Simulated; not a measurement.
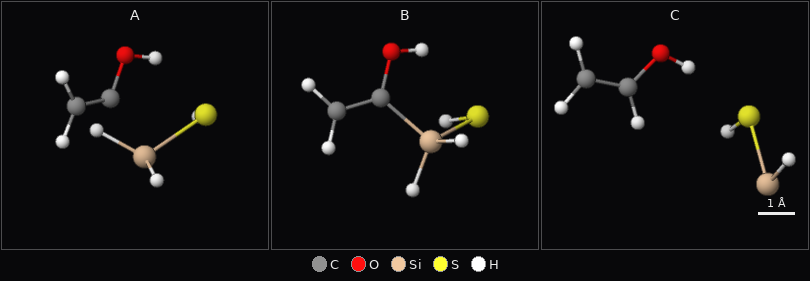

3 geometries from a converged minimum-energy path of C$_{2}$H$_{6}$OSSi, shuffled. The picture is a ball-and-stick view, seen at a tilt.

Level of theory: RKS B3LYP/def2-SVP. Run with 9 movable images; climbing image; force threshold 0.05 eV/Å; iteration limit 48; starting path through a guess of the saddle point.

Question: Which frame is the transition state?

Answer: A. In order along the path, whose images run from 0 to 10: B (image 0, 0.0 kcal/mol), A (image 4, +61.3 kcal/mol), C (image 10, +31.3 kcal/mol). Breaking: C–Si (1.89 → 4.92 Å), H–Si (1.49 → 4.12 Å). Forming: C–H (2.79 → 1.10 Å).

Cost: 6.4 min on 2 threads of Arm Neoverse V2 (shared host), peak memory 0.24 GiB.
